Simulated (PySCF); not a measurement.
**MgH2S (SMILES [MgH][SH]): B3LYP/6-311++G(2d,2p) (max memory mb 1860)**

Aim: the vertical singlet–triplet gap of MgH2S at B3LYP/6-311++G(2d,2p) (max memory mb 1860), from 2 runs. 

The results are computed with PySCF 2.14.0.

### 1 The molecule

MgH2S has 4 atoms, charge 0, and is taken as a singlet. SMILES: `[MgH][SH]`. The shape is that of a PBE0-D4/def2-TZVP optimisation.

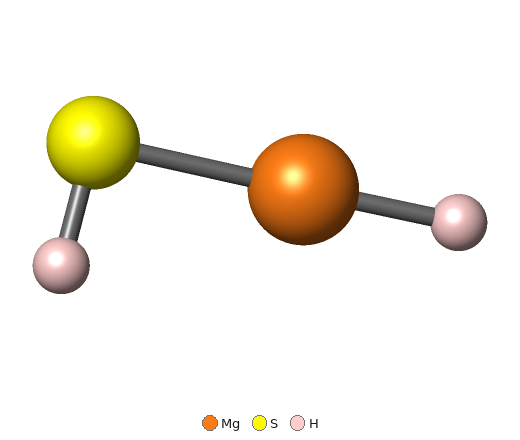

The structure, seen from a chosen angle (magnesium orange, sulfur yellow, hydrogen pink).

### 2 A single-point energy at B3LYP/6-311++G(2d,2p) (max memory mb 1860)

The input, start.xyz:

```xyz
4

Mg    -0.036000    -0.777000     0.271800
S     -0.566100     1.000300    -1.081300
H      0.342700    -2.097900     1.261800
H      0.314900     1.814400    -0.472700
```

The input, input.py:

```python
# [MgH][SH]
from pyscf import gto, dft

mol = gto.M(
    atom='start.xyz',
    basis='6-311++g(2d,2p)',
    verbose=3,
    max_memory=1860,
    spin=0,
)

mf = dft.RKS(mol)
mf.xc = 'b3lyp'
mf.grids.level = 4
mf.conv_tol = 1e-10
mf.kernel()
if not mf.converged:
    mf = mf.newton().run(mf.mo_coeff, mf.mo_occ)

e_final = mf.e_tot
print('E(%s) = %.9f' % ('B3LYP', e_final))
```

Command:

```bash
$ OMP_NUM_THREADS=1 python input.py
```

What it wrote:

```text
converged SCF energy = -599.554454450227
E(B3LYP) = -599.554454450
```

It took 6.9 s on 1 thread of Arm Neoverse V1, shared host; peak memory 0.42 GiB.

### 3 The triplet at the same level

The input, input.py:

```python
from pyscf import gto, dft

molecule = gto.Mole()
molecule.atom = '''
Mg  -0.036000  -0.777000   0.271800
S   -0.566100   1.000300  -1.081300
H    0.342700  -2.097900   1.261800
H    0.314900   1.814400  -0.472700
'''
molecule.verbose = 3
molecule.max_memory = 1860
molecule.charge = 0
molecule.basis = '6-311++g(2d,2p)'
molecule.spin = 2
molecule.build()

ks = dft.UKS(molecule, xc='b3lyp')
ks.conv_tol = 1e-10
ks.grids.level = 4
ks.kernel()
if not ks.converged:
    ks = ks.newton().run(ks.mo_coeff, ks.mo_occ)

etot = ks.e_tot
print('E(%s) = %.9f' % ('B3LYP', etot))
```

Command:

```bash
$ OMP_NUM_THREADS=1 python input.py
```

What it wrote:

```text
WARN: HOMO -0.0758225142464344 >= LUMO -0.303801973167695

WARN: HOMO -0.110756141386045 >= LUMO -0.204174186600866

WARN: HOMO -0.11081432565013 >= LUMO -0.234636567104504

WARN: HOMO -0.111907232932292 >= LUMO -0.24951816782944

WARN: HOMO -0.11275847754929 >= LUMO -0.251129158783575

WARN: HOMO -0.114081715803532 >= LUMO -0.250216484871934

WARN: HOMO -0.114195906778025 >= LUMO -0.248162846023668

WARN: HOMO -0.113913202067348 >= LUMO -0.246428095578294

WARN: HOMO -0.113824728442696 >= LUMO -0.246332889160724

WARN: HOMO -0.113862303060824 >= LUMO -0.246595048317545

WARN: HOMO -0.114026710516538 >= LUMO -0.246775065966694

WARN: HOMO -0.113851176757587 >= LUMO -0.246362845582497

WARN: HOMO -0.113762182575371 >= LUMO -0.245974249837994

WARN: HOMO -0.113614138606844 >= LUMO -0.245690423522083

WARN: HOMO -0.113692327539627 >= LUMO -0.24543198494161

WARN: HOMO -0.113870763657712 >= LUMO -0.245455495969893

WARN: HOMO -0.114536453356055 >= LUMO -0.245907548540947

WARN: HOMO -0.1140541116725 >= LUMO -0.244846605717884

WARN: HOMO -0.115477272924008 >= LUMO -0.245198689093847

WARN: HOMO -0.115167334643618 >= LUMO -0.246081118855228

WARN: HOMO -0.115041016956753 >= LUMO -0.246415395604865

WARN: HOMO -0.114637113006314 >= LUMO -0.246309618648813

WARN: HOMO -0.114426044252345 >= LUMO -0.246676025016268

WARN: HOMO -0.114280453825791 >= LUMO -0.246920810390776

WARN: HOMO -0.114214883028394 >= LUMO -0.246901822552884

WARN: HOMO -0.114258918347815 >= LUMO -0.246945998939091

WARN: HOMO -0.114240314607938 >= LUMO -0.246882911523504

WARN: HOMO -0.114218994158849 >= LUMO -0.246921808213473

WARN: HOMO -0.114231862892133 >= LUMO -0.246942873777344

WARN: HOMO -0.114202827766561 >= LUMO -0.246968786885156

WARN: HOMO -0.114206492227649 >= LUMO -0.246990972132477

WARN: HOMO -0.114190177492457 >= LUMO -0.246992176177452

WARN: HOMO -0.114195172136425 >= LUMO -0.247007052480932

WARN: HOMO -0.114192987812979 >= LUMO -0.247004745803162

WARN: HOMO -0.114191723503922 >= LUMO -0.247003770999128

WARN: HOMO -0.114192107453766 >= LUMO -0.247003093858534

WARN: HOMO -0.114192089136942 >= LUMO -0.247001874674032

WARN: HOMO -0.114191655142142 >= LUMO -0.24700138941059

WARN: HOMO -0.114191561783103 >= LUMO -0.247001157740005

WARN: HOMO -0.114191589144945 >= LUMO -0.247001218925059

converged SCF energy = -599.382786054216  <S^2> = 2.0047187  2S+1 = 3.0031442
E(B3LYP) = -599.382786054
```

It took 36 s on 1 thread of Arm Neoverse V1, shared host; peak memory 0.43 GiB.

### 4 Results

At B3LYP/6-311++G(2d,2p) (max memory mb 1860):

```
                                        quantity          value
                           singlet: total energy  -599.55445 Eh
                          singlet: dipole moment         1.20 D
                            singlet: HOMO energy       -6.84 eV
                            singlet: LUMO energy       -1.26 eV
                          singlet: HOMO–LUMO gap        5.58 eV
                           triplet: total energy  -599.38279 Eh
                          triplet: dipole moment         2.27 D
     triplet: HOMO energy (highest over α and β)       -3.11 eV
                                   triplet: ⟨S²⟩          2.005
vertical energy of the triplet above the singlet       4.671 eV
```

In words: At this shape the triplet lies 4.67 eV (108 kcal/mol) above the singlet. Mulliken charges (singlet) run from -0.27 on H3 to +0.43 on Mg1; in a basis this large or diffuse they mean little.
